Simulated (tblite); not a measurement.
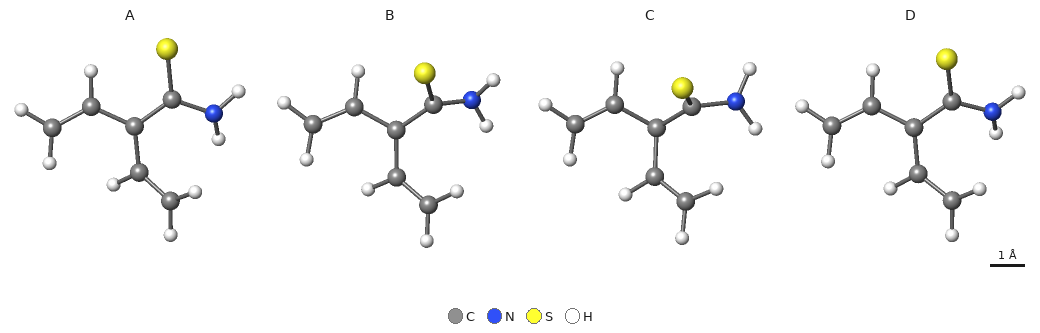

4 geometries from one relaxation of C₆H₈NS (multiplicity 2), in shuffled order. The picture is a ball-and-stick view, seen face on.

Level of theory: GFN2-xTB geometry optimisation, gas phase in tblite. 

Q: Put them in the order of the run, from the start to the converged end.

A: C, B, D, A. They are steps 0, 11, 41, 107, at +164.9 kJ/mol, +34.2 kJ/mol, +2.81 kJ/mol relative to the last. After 107 geometry steps the energy has fallen by 164.9 kJ/mol. The S atom moves most after the best rigid fit: 1.44 Å. By element the largest moves are S 1.44 Å, H 0.82 Å, C 0.51 Å, N 0.42 Å. Some distances before and after: C–N 1.425 → 1.354 Å, C–C 1.486 → 1.418 Å, H–N 1.065 → 1.007 Å, C–S 1.643 → 1.686 Å. Bond angles that change, for instance: C–C–C 107.3° → 118.6°, C–C–C 114.9° → 121.6°, C–C–H 119.9° → 114.8°. Groups turn about C–N by about 60°. The run took 0.79 s on 1 thread of Arm Neoverse V1, with other jobs on the host.
